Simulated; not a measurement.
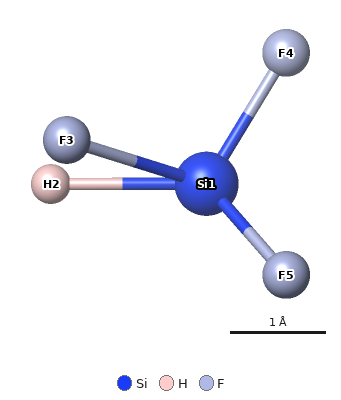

The starting structure (ball-and-stick view, seen at a tilt; atoms are numbered from 1 in the order of the input). Bond lengths as drawn: F–Si 1.61 to 1.88 Å and H–Si 1.64 Å.

# Molecular dynamics of SiHF3 (part 1 of 5)

The run: molecular dynamics of SiHF3. Method and program: RKS PBE0-D4/def2-SVP.

It belongs to a series of runs on one base structure; here: dynamics from the highest image of the converged band. Figures and captions count atoms from 1; the log counts them from 0 in places.

### Input file
```yaml
crystal:
  periodic: [false, false, false]
  atoms:
    - { symbol: Si, position_ang: [-0.285972, 7.0e-06, 0.310479] }
    - { symbol: H, position_ang: [0.949818, -2.8e-05, 1.386658] }
    - { symbol: F, position_ang: [1.59707, 1.0e-05, 0.381434] }
    - { symbol: F, position_ang: [-0.570142, 1.270086, -0.642727] }
    - { symbol: F, position_ang: [-0.570073, -1.270076, -0.642743] }
basis:
  gaussian: { orbitals: def2-SVP }
hamiltonian:
  xc: pbe0
  dispersion: d4
md:
  timestep: 0.5
  n_steps: 200
  ensemble: nve
  temperature: 300.0
  initial_velocities: maxwell_boltzmann
  seed: 10717
```

Machine: 1 thread of Intel Xeon (Sapphire Rapids), 192 GiB of memory available, shared host.

Command:
```bash
dft run input.yaml --threads 1 --pin off --max-ram 2048MiB --backend cpu --events-out ev --progress --plain --runs-dir out
```

### What the program printed
```
Engine: dft, x86_64-unknown-linux-gnu
Functional definition: PBE0
  parameter a = 0.25
  parameter kappa = 0.804
  parameter beta = 0.06672455060314922
  exchange = (1 - a)*pbe_x(kappa = kappa, mu = beta*pi^2/3) + a*exact_x
  correlation = pbe_c(beta = beta)
644 factors; integrals over basis functions are off by at most 4.0e-4 eV
mean field evaluation 1: about -16022.5027 eV, gradient 4.5e1 eV
mean field evaluation 2: about -16017.2687 eV, gradient 7.4e1 eV
mean field evaluation 4: about -16025.6899 eV, gradient 2.5e0 eV
mean field evaluation 8: about -16025.7103 eV, gradient 3.2e-2 eV
mean field -16025.71032599 eV, -588.9339918636 hartree, gradient 4.0e-5 eV, S^2 0.000000; 0 other end points of the search recorded, 0 dependent functions left out
the calculation of the forces begins
reference -16025.71034521 eV, -588.9339925700 hartree; 21, 21 occupied and 44, 44 virtual orbitals, 644 factors
md step     0: t =     0.00 fs  T =   300.0 K  F+E_penalty+E_count = -16025.76811098 eV  E_kin = 0.116334 eV  conserved = -16025.65177698 eV  (24 SCF iters)
these checks for a lower state are left out or cut short: starts, cluster_reference, orbital_swaps, neighbouring_geometries, increment
644 factors; integrals over basis functions are off by at most 4.0e-4 eV
mean field evaluation 16: about -16025.7005 eV, gradient 4.0e-3 eV
mean field -16025.71027288 eV, -588.9339899117 hartree, gradient 7.2e-6 eV, S^2 0.000000; 0 other end points of the search recorded, 0 dependent functions left out
the calculation of the forces begins
reference -16025.71029213 eV, -588.9339906193 hartree; 21, 21 occupied and 44, 44 virtual orbitals, 644 factors
md step     1: t =     0.50 fs  T =   299.8 K  F+E_penalty+E_count = -16025.76802998 eV  E_kin = 0.116249 eV  conserved = -16025.65178098 eV  (29 SCF iters)
[... from here on the SCF iterations and repeated set-up lines of each step are left out, up to the last step ...]
md step     2: t =     1.00 fs  T =   299.1 K  F+E_penalty+E_count = -16025.76777786 eV  E_kin = 0.116004 eV  conserved = -16025.65177432 eV  (29 SCF iters)
md step     3: t =     1.50 fs  T =   298.5 K  F+E_penalty+E_count = -16025.76751461 eV  E_kin = 0.115757 eV  conserved = -16025.65175797 eV  (29 SCF iters)
md step     4: t =     2.00 fs  T =   298.7 K  F+E_penalty+E_count = -16025.76756056 eV  E_kin = 0.115825 eV  conserved = -16025.65173577 eV  (29 SCF iters)
md step     5: t =     2.50 fs  T =   300.8 K  F+E_penalty+E_count = -16025.76835138 eV  E_kin = 0.116641 eV  conserved = -16025.65171065 eV  (29 SCF iters)
md step     6: t =     3.00 fs  T =   306.1 K  F+E_penalty+E_count = -16025.77038434 eV  E_kin = 0.118697 eV  conserved = -16025.65168711 eV  (29 SCF iters)
md step     7: t =     3.50 fs  T =   315.9 K  F+E_penalty+E_count = -16025.77415294 eV  E_kin = 0.122484 eV  conserved = -16025.65166846 eV  (29 SCF iters)
md step     8: t =     4.00 fs  T =   331.2 K  F+E_penalty+E_count = -16025.78008881 eV  E_kin = 0.128431 eV  conserved = -16025.65165784 eV  (29 SCF iters)
md step     9: t =     4.50 fs  T =   352.9 K  F+E_penalty+E_count = -16025.78851547 eV  E_kin = 0.136860 eV  conserved = -16025.65165583 eV  (29 SCF iters)
md step    10: t =     5.00 fs  T =   381.6 K  F+E_penalty+E_count = -16025.79962929 eV  E_kin = 0.147968 eV  conserved = -16025.65166126 eV  (28 SCF iters)
md step    11: t =     5.50 fs  T =   417.3 K  F+E_penalty+E_count = -16025.81350609 eV  E_kin = 0.161835 eV  conserved = -16025.65167158 eV  (28 SCF iters)
md step    12: t =     6.00 fs  T =   460.2 K  F+E_penalty+E_count = -16025.83012671 eV  E_kin = 0.178443 eV  conserved = -16025.65168414 eV  (29 SCF iters)
md step    13: t =     6.50 fs  T =   509.8 K  F+E_penalty+E_count = -16025.84940221 eV  E_kin = 0.197704 eV  conserved = -16025.65169802 eV  (28 SCF iters)
md step    14: t =     7.00 fs  T =   565.9 K  F+E_penalty+E_count = -16025.87117453 eV  E_kin = 0.219459 eV  conserved = -16025.65171578 eV  (28 SCF iters)
md step    15: t =     7.50 fs  T =   627.8 K  F+E_penalty+E_count = -16025.89517629 eV  E_kin = 0.243434 eV  conserved = -16025.65174214 eV  (28 SCF iters)
md step    16: t =     8.00 fs  T =   694.2 K  F+E_penalty+E_count = -16025.92096520 eV  E_kin = 0.269184 eV  conserved = -16025.65178141 eV  (25 SCF iters)
md step    17: t =     8.50 fs  T =   763.4 K  F+E_penalty+E_count = -16025.94787736 eV  E_kin = 0.296042 eV  conserved = -16025.65183524 eV  (28 SCF iters, 3 dispersion substeps)
md step    18: t =     9.00 fs  T =   833.4 K  F+E_penalty+E_count = -16025.97505198 eV  E_kin = 0.323157 eV  conserved = -16025.65189455 eV  (28 SCF iters, 3 dispersion substeps)
md step    19: t =     9.50 fs  T =   901.6 K  F+E_penalty+E_count = -16026.00154994 eV  E_kin = 0.349605 eV  conserved = -16025.65194534 eV  (28 SCF iters, 3 dispersion substeps)
md step    20: t =    10.00 fs  T =   966.0 K  F+E_penalty+E_count = -16026.02656673 eV  E_kin = 0.374594 eV  conserved = -16025.65197224 eV  (28 SCF iters, 3 dispersion substeps)
md step    21: t =    10.50 fs  T =  1025.7 K  F+E_penalty+E_count = -16026.04970789 eV  E_kin = 0.397741 eV  conserved = -16025.65196640 eV  (28 SCF iters, 3 dispersion substeps)
md step    22: t =    11.00 fs  T =  1081.1 K  F+E_penalty+E_count = -16026.07114578 eV  E_kin = 0.419215 eV  conserved = -16025.65193102 eV  (28 SCF iters, 3 dispersion substeps)
md step    23: t =    11.50 fs  T =  1133.8 K  F+E_penalty+E_count = -16026.09154123 eV  E_kin = 0.439662 eV  conserved = -16025.65187972 eV  (28 SCF iters, 3 dispersion substeps)
md step    24: t =    12.00 fs  T =  1186.2 K  F+E_penalty+E_count = -16026.11179909 eV  E_kin = 0.459967 eV  conserved = -16025.65183213 eV  (27 SCF iters, 3 dispersion substeps)
md step    25: t =    12.50 fs  T =  1240.2 K  F+E_penalty+E_count = -16026.13274459 eV  E_kin = 0.480937 eV  conserved = -16025.65180762 eV  (28 SCF iters, 3 dispersion substeps)
md step    26: t =    13.00 fs  T =  1297.1 K  F+E_penalty+E_count = -16026.15480946 eV  E_kin = 0.502991 eV  conserved = -16025.65181885 eV  (27 SCF iters, 3 dispersion substeps)
md step    27: t =    13.50 fs  T =  1356.3 K  F+E_penalty+E_count = -16026.17782710 eV  E_kin = 0.525961 eV  conserved = -16025.65186580 eV  (28 SCF iters, 3 dispersion substeps)
md step    28: t =    14.00 fs  T =  1416.0 K  F+E_penalty+E_count = -16026.20102650 eV  E_kin = 0.549093 eV  conserved = -16025.65193311 eV  (28 SCF iters, 3 dispersion substeps)
md step    29: t =    14.50 fs  T =  1473.2 K  F+E_penalty+E_count = -16026.22326955 eV  E_kin = 0.571278 eV  conserved = -16025.65199202 eV  (27 SCF iters, 3 dispersion substeps)
md step    30: t =    15.00 fs  T =  1525.3 K  F+E_penalty+E_count = -16026.24349399 eV  E_kin = 0.591482 eV  conserved = -16025.65201170 eV  (28 SCF iters, 3 dispersion substeps)
md step    31: t =    15.50 fs  T =  1571.1 K  F+E_penalty+E_count = -16026.26119711 eV  E_kin = 0.609222 eV  conserved = -16025.65197530 eV  (28 SCF iters, 3 dispersion substeps)
md step    32: t =    16.00 fs  T =  1611.2 K  F+E_penalty+E_count = -16026.27670274 eV  E_kin = 0.624806 eV  conserved = -16025.65189644 eV  (27 SCF iters, 3 dispersion substeps)
md step    33: t =    16.50 fs  T =  1648.3 K  F+E_penalty+E_count = -16026.29098149 eV  E_kin = 0.639164 eV  conserved = -16025.65181774 eV  (28 SCF iters, 3 dispersion substeps)
md step    34: t =    17.00 fs  T =  1684.6 K  F+E_penalty+E_count = -16026.30504645 eV  E_kin = 0.653259 eV  conserved = -16025.65178731 eV  (26 SCF iters, 3 dispersion substeps)
md step    35: t =    17.50 fs  T =  1721.2 K  F+E_penalty+E_count = -16026.31927976 eV  E_kin = 0.667457 eV  conserved = -16025.65182318 eV  (27 SCF iters, 3 dispersion substeps)
md step    36: t =    18.00 fs  T =  1756.9 K  F+E_penalty+E_count = -16026.33318001 eV  E_kin = 0.681280 eV  conserved = -16025.65189967 eV  (27 SCF iters, 3 dispersion substeps)
md step    37: t =    18.50 fs  T =  1789.1 K  F+E_penalty+E_count = -16026.34573138 eV  E_kin = 0.693765 eV  conserved = -16025.65196671 eV  (28 SCF iters, 3 dispersion substeps)
md step    38: t =    19.00 fs  T =  1815.8 K  F+E_penalty+E_count = -16026.35612461 eV  E_kin = 0.704141 eV  conserved = -16025.65198383 eV  (28 SCF iters, 3 dispersion substeps)
md step    39: t =    19.50 fs  T =  1837.1 K  F+E_penalty+E_count = -16026.36433043 eV  E_kin = 0.712387 eV  conserved = -16025.65194303 eV  (27 SCF iters, 3 dispersion substeps)
md step    40: t =    20.00 fs  T =  1855.0 K  F+E_penalty+E_count = -16026.37119206 eV  E_kin = 0.719325 eV  conserved = -16025.65186740 eV  (27 SCF iters, 3 dispersion substeps)
md step    41: t =    20.50 fs  T =  1872.9 K  F+E_penalty+E_count = -16026.37805076 eV  E_kin = 0.726257 eV  conserved = -16025.65179415 eV  (27 SCF iters, 3 dispersion substeps)
md step    42: t =    21.00 fs  T =  1893.8 K  F+E_penalty+E_count = -16026.38615175 eV  E_kin = 0.734395 eV  conserved = -16025.65175669 eV  (28 SCF iters, 3 dispersion substeps)
md step    43: t =    21.50 fs  T =  1919.5 K  F+E_penalty+E_count = -16026.39611027 eV  E_kin = 0.744338 eV  conserved = -16025.65177244 eV  (27 SCF iters, 3 dispersion substeps)
md step    44: t =    22.00 fs  T =  1949.0 K  F+E_penalty+E_count = -16026.40763644 eV  E_kin = 0.755800 eV  conserved = -16025.65183689 eV  (28 SCF iters, 3 dispersion substeps)
md step    45: t =    22.50 fs  T =  1979.7 K  F+E_penalty+E_count = -16026.41961503 eV  E_kin = 0.767691 eV  conserved = -16025.65192359 eV  (28 SCF iters, 3 dispersion substeps)
md step    46: t =    23.00 fs  T =  2007.7 K  F+E_penalty+E_count = -16026.43053739 eV  E_kin = 0.778546 eV  conserved = -16025.65199155 eV  (28 SCF iters, 3 dispersion substeps)
md step    47: t =    23.50 fs  T =  2029.9 K  F+E_penalty+E_count = -16026.43916248 eV  E_kin = 0.787161 eV  conserved = -16025.65200105 eV  (28 SCF iters, 3 dispersion substeps)
md step    48: t =    24.00 fs  T =  2045.5 K  F+E_penalty+E_count = -16026.44514240 eV  E_kin = 0.793205 eV  conserved = -16025.65193782 eV  (28 SCF iters, 3 dispersion substeps)
md step    49: t =    24.50 fs  T =  2056.4 K  F+E_penalty+E_count = -16026.44924918 eV  E_kin = 0.797419 eV  conserved = -16025.65183026 eV  (27 SCF iters, 3 dispersion substeps)
md step    50: t =    25.00 fs  T =  2066.2 K  F+E_penalty+E_count = -16026.45295656 eV  E_kin = 0.801216 eV  conserved = -16025.65174028 eV  (28 SCF iters, 3 dispersion substeps)
md step    51: t =    25.50 fs  T =  2078.0 K  F+E_penalty+E_count = -16026.45752554 eV  E_kin = 0.805801 eV  conserved = -16025.65172417 eV  (27 SCF iters, 3 dispersion substeps)
md step    52: t =    26.00 fs  T =  2092.4 K  F+E_penalty+E_count = -16026.46317866 eV  E_kin = 0.811389 eV  conserved = -16025.65178971 eV  (28 SCF iters, 3 dispersion substeps)
md step    53: t =    26.50 fs  T =  2107.1 K  F+E_penalty+E_count = -16026.46898158 eV  E_kin = 0.817092 eV  conserved = -16025.65188991 eV  (26 SCF iters, 3 dispersion substeps)
md step    54: t =    27.00 fs  T =  2118.6 K  F+E_penalty+E_count = -16026.47352413 eV  E_kin = 0.821565 eV  conserved = -16025.65195943 eV  (27 SCF iters, 3 dispersion substeps)
md step    55: t =    27.50 fs  T =  2124.7 K  F+E_penalty+E_count = -16026.47587794 eV  E_kin = 0.823918 eV  conserved = -16025.65195962 eV  (28 SCF iters, 3 dispersion substeps)
md step    56: t =    28.00 fs  T =  2125.6 K  F+E_penalty+E_count = -16026.47617148 eV  E_kin = 0.824275 eV  conserved = -16025.65189610 eV  (27 SCF iters, 3 dispersion substeps)
md step    57: t =    28.50 fs  T =  2124.1 K  F+E_penalty+E_count = -16026.47550002 eV  E_kin = 0.823693 eV  conserved = -16025.65180660 eV  (28 SCF iters, 3 dispersion substeps)
md step    58: t =    29.00 fs  T =  2123.9 K  F+E_penalty+E_count = -16026.47533779 eV  E_kin = 0.823601 eV  conserved = -16025.65173663 eV  (27 SCF iters, 3 dispersion substeps)
md step    59: t =    29.50 fs  T =  2127.8 K  F+E_penalty+E_count = -16026.47682157 eV  E_kin = 0.825103 eV  conserved = -16025.65171885 eV  (28 SCF iters, 3 dispersion substeps)
md step    60: t =    30.00 fs  T =  2136.4 K  F+E_penalty+E_count = -16026.48023172 eV  E_kin = 0.828470 eV  conserved = -16025.65176188 eV  (28 SCF iters, 3 dispersion substeps)
md step    61: t =    30.50 fs  T =  2148.1 K  F+E_penalty+E_count = -16026.48485648 eV  E_kin = 0.833009 eV  conserved = -16025.65184753 eV  (28 SCF iters, 3 dispersion substeps)
md step    62: t =    31.00 fs  T =  2159.4 K  F+E_penalty+E_count = -16026.48928948 eV  E_kin = 0.837354 eV  conserved = -16025.65193534 eV  (28 SCF iters, 3 dispersion substeps)
md step    63: t =    31.50 fs  T =  2166.4 K  F+E_penalty+E_count = -16026.49207838 eV  E_kin = 0.840101 eV  conserved = -16025.65197711 eV  (28 SCF iters, 3 dispersion substeps)
md step    64: t =    32.00 fs  T =  2167.6 K  F+E_penalty+E_count = -16026.49248179 eV  E_kin = 0.840540 eV  conserved = -16025.65194193 eV  (28 SCF iters, 3 dispersion substeps)
md step    65: t =    32.50 fs  T =  2163.9 K  F+E_penalty+E_count = -16026.49094228 eV  E_kin = 0.839101 eV  conserved = -16025.65184159 eV  (28 SCF iters, 3 dispersion substeps)
md step    66: t =    33.00 fs  T =  2158.9 K  F+E_penalty+E_count = -16026.48890138 eV  E_kin = 0.837168 eV  conserved = -16025.65173369 eV  (29 SCF iters, 3 dispersion substeps)
md step    67: t =    33.50 fs  T =  2156.5 K  F+E_penalty+E_count = -16026.48792769 eV  E_kin = 0.836239 eV  conserved = -16025.65168898 eV  (29 SCF iters, 3 dispersion substeps)
md step    68: t =    34.00 fs  T =  2158.3 K  F+E_penalty+E_count = -16026.48867032 eV  E_kin = 0.836933 eV  conserved = -16025.65173767 eV  (29 SCF iters, 3 dispersion substeps)
md step    69: t =    34.50 fs  T =  2162.5 K  F+E_penalty+E_count = -16026.49041279 eV  E_kin = 0.838568 eV  conserved = -16025.65184492 eV  (28 SCF iters, 3 dispersion substeps)
md step    70: t =    35.00 fs  T =  2165.3 K  F+E_penalty+E_count = -16026.49158441 eV  E_kin = 0.839645 eV  conserved = -16025.65193899 eV  (29 SCF iters, 3 dispersion substeps)
md step    71: t =    35.50 fs  T =  2163.2 K  F+E_penalty+E_count = -16026.49082328 eV  E_kin = 0.838859 eV  conserved = -16025.65196432 eV  (29 SCF iters, 3 dispersion substeps)
md step    72: t =    36.00 fs  T =  2155.6 K  F+E_penalty+E_count = -16026.48781234 eV  E_kin = 0.835899 eV  conserved = -16025.65191356 eV  (26 SCF iters, 3 dispersion substeps)
md step    73: t =    36.50 fs  T =  2144.5 K  F+E_penalty+E_count = -16026.48340082 eV  E_kin = 0.831580 eV  conserved = -16025.65182121 eV  (29 SCF iters, 3 dispersion substeps)
md step    74: t =    37.00 fs  T =  2133.5 K  F+E_penalty+E_count = -16026.47907686 eV  E_kin = 0.827339 eV  conserved = -16025.65173751 eV  (29 SCF iters, 3 dispersion substeps)
md step    75: t =    37.50 fs  T =  2126.1 K  F+E_penalty+E_count = -16026.47618128 eV  E_kin = 0.824478 eV  conserved = -16025.65170308 eV  (29 SCF iters, 3 dispersion substeps)
md step    76: t =    38.00 fs  T =  2123.7 K  F+E_penalty+E_count = -16026.47526156 eV  E_kin = 0.823527 eV  conserved = -16025.65173426 eV  (29 SCF iters, 3 dispersion substeps)
md step    77: t =    38.50 fs  T =  2124.9 K  F+E_penalty+E_count = -16026.47581302 eV  E_kin = 0.823995 eV  conserved = -16025.65181767 eV  (28 SCF iters, 3 dispersion substeps)
md step    78: t =    39.00 fs  T =  2126.4 K  F+E_penalty+E_count = -16026.47649432 eV  E_kin = 0.824580 eV  conserved = -16025.65191407 eV  (29 SCF iters, 3 dispersion substeps)
md step    79: t =    39.50 fs  T =  2124.4 K  F+E_penalty+E_count = -16026.47575469 eV  E_kin = 0.823783 eV  conserved = -16025.65197193 eV  (29 SCF iters, 3 dispersion substeps)
md step    80: t =    40.00 fs  T =  2116.4 K  F+E_penalty+E_count = -16026.47264629 eV  E_kin = 0.820690 eV  conserved = -16025.65195658 eV  (28 SCF iters, 3 dispersion substeps)
md step    81: t =    40.50 fs  T =  2103.1 K  F+E_penalty+E_count = -16026.46739715 eV  E_kin = 0.815534 eV  conserved = -16025.65186287 eV  (28 SCF iters, 3 dispersion substeps)
md step    82: t =    41.00 fs  T =  2087.9 K  F+E_penalty+E_count = -16026.46137777 eV  E_kin = 0.809629 eV  conserved = -16025.65174908 eV  (28 SCF iters, 3 dispersion substeps)
md step    83: t =    41.50 fs  T =  2074.8 K  F+E_penalty+E_count = -16026.45626216 eV  E_kin = 0.804571 eV  conserved = -16025.65169084 eV  (28 SCF iters, 3 dispersion substeps)
md step    84: t =    42.00 fs  T =  2066.1 K  F+E_penalty+E_count = -16026.45290649 eV  E_kin = 0.801177 eV  conserved = -16025.65172914 eV  (29 SCF iters, 3 dispersion substeps)
md step    85: t =    42.50 fs  T =  2060.2 K  F+E_penalty+E_count = -16026.45074553 eV  E_kin = 0.798909 eV  conserved = -16025.65183612 eV  (28 SCF iters, 3 dispersion substeps)
md step    86: t =    43.00 fs  T =  2053.4 K  F+E_penalty+E_count = -16026.44820054 eV  E_kin = 0.796262 eV  conserved = -16025.65193872 eV  (29 SCF iters, 3 dispersion substeps)
md step    87: t =    43.50 fs  T =  2041.9 K  F+E_penalty+E_count = -16026.44376754 eV  E_kin = 0.791794 eV  conserved = -16025.65197402 eV  (30 SCF iters, 3 dispersion substeps)
md step    88: t =    44.00 fs  T =  2024.4 K  F+E_penalty+E_count = -16026.43696762 eV  E_kin = 0.785040 eV  conserved = -16025.65192731 eV  (29 SCF iters, 3 dispersion substeps)
md step    89: t =    44.50 fs  T =  2003.1 K  F+E_penalty+E_count = -16026.42857567 eV  E_kin = 0.776744 eV  conserved = -16025.65183147 eV  (30 SCF iters, 3 dispersion substeps)
md step    90: t =    45.00 fs  T =  1981.5 K  F+E_penalty+E_count = -16026.42012713 eV  E_kin = 0.768388 eV  conserved = -16025.65173874 eV  (30 SCF iters, 3 dispersion substeps)
md step    91: t =    45.50 fs  T =  1963.5 K  F+E_penalty+E_count = -16026.41310329 eV  E_kin = 0.761410 eV  conserved = -16025.65169347 eV  (26 SCF iters, 3 dispersion substeps)
md step    92: t =    46.00 fs  T =  1950.9 K  F+E_penalty+E_count = -16026.40822290 eV  E_kin = 0.756511 eV  conserved = -16025.65171176 eV  (30 SCF iters, 3 dispersion substeps)
md step    93: t =    46.50 fs  T =  1942.7 K  F+E_penalty+E_count = -16026.40514049 eV  E_kin = 0.753351 eV  conserved = -16025.65178973 eV  (30 SCF iters, 3 dispersion substeps)
md step    94: t =    47.00 fs  T =  1935.9 K  F+E_penalty+E_count = -16026.40260143 eV  E_kin = 0.750716 eV  conserved = -16025.65188537 eV  (30 SCF iters, 3 dispersion substeps)
md step    95: t =    47.50 fs  T =  1926.7 K  F+E_penalty+E_count = -16026.39907039 eV  E_kin = 0.747124 eV  conserved = -16025.65194604 eV  (30 SCF iters, 3 dispersion substeps)
md step    96: t =    48.00 fs  T =  1912.5 K  F+E_penalty+E_count = -16026.39355365 eV  E_kin = 0.741624 eV  conserved = -16025.65193015 eV  (30 SCF iters, 3 dispersion substeps)
md step    97: t =    48.50 fs  T =  1893.8 K  F+E_penalty+E_count = -16026.38623328 eV  E_kin = 0.734396 eV  conserved = -16025.65183724 eV  (29 SCF iters, 3 dispersion substeps)
md step    98: t =    49.00 fs  T =  1874.1 K  F+E_penalty+E_count = -16026.37846259 eV  E_kin = 0.726743 eV  conserved = -16025.65171972 eV  (28 SCF iters, 3 dispersion substeps)
md step    99: t =    49.50 fs  T =  1857.5 K  F+E_penalty+E_count = -16026.37197031 eV  E_kin = 0.720315 eV  conserved = -16025.65165489 eV  (28 SCF iters, 3 dispersion substeps)
md step   100: t =    50.00 fs  T =  1846.5 K  F+E_penalty+E_count = -16026.36771026 eV  E_kin = 0.716022 eV  conserved = -16025.65168787 eV  (30 SCF iters, 3 dispersion substeps)
md step   101: t =    50.50 fs  T =  1839.7 K  F+E_penalty+E_count = -16026.36519708 eV  E_kin = 0.713403 eV  conserved = -16025.65179440 eV  (29 SCF iters, 3 dispersion substeps)
md step   102: t =    51.00 fs  T =  1833.4 K  F+E_penalty+E_count = -16026.36286493 eV  E_kin = 0.710964 eV  conserved = -16025.65190091 eV  (28 SCF iters, 3 dispersion substeps)
md step   103: t =    51.50 fs  T =  1823.8 K  F+E_penalty+E_count = -16026.35915865 eV  E_kin = 0.707217 eV  conserved = -16025.65194179 eV  (29 SCF iters, 3 dispersion substeps)
md step   104: t =    52.00 fs  T =  1809.3 K  F+E_penalty+E_count = -16026.35352378 eV  E_kin = 0.701624 eV  conserved = -16025.65189958 eV  (29 SCF iters, 3 dispersion substeps)
md step   105: t =    52.50 fs  T =  1791.9 K  F+E_penalty+E_count = -16026.34667711 eV  E_kin = 0.694871 eV  conserved = -16025.65180589 eV  (28 SCF iters, 3 dispersion substeps)
md step   106: t =    53.00 fs  T =  1775.3 K  F+E_penalty+E_count = -16026.34013140 eV  E_kin = 0.688418 eV  conserved = -16025.65171340 eV  (28 SCF iters, 3 dispersion substeps)
md step   107: t =    53.50 fs  T =  1763.1 K  F+E_penalty+E_count = -16026.33537323 eV  E_kin = 0.683706 eV  conserved = -16025.65166770 eV  (29 SCF iters, 3 dispersion substeps)
md step   108: t =    54.00 fs  T =  1757.3 K  F+E_penalty+E_count = -16026.33313777 eV  E_kin = 0.681448 eV  conserved = -16025.65168977 eV  (28 SCF iters, 3 dispersion substeps)
```

Time and hardware: the PBE0-D4/def2-SVP dynamics run behind this (5 atoms in its input) needed 3.8 min of wall time on one thread of Intel Xeon Platinum 8488C (Sapphire Rapids). The machine was shared, so the time is rough. The program was a development build.
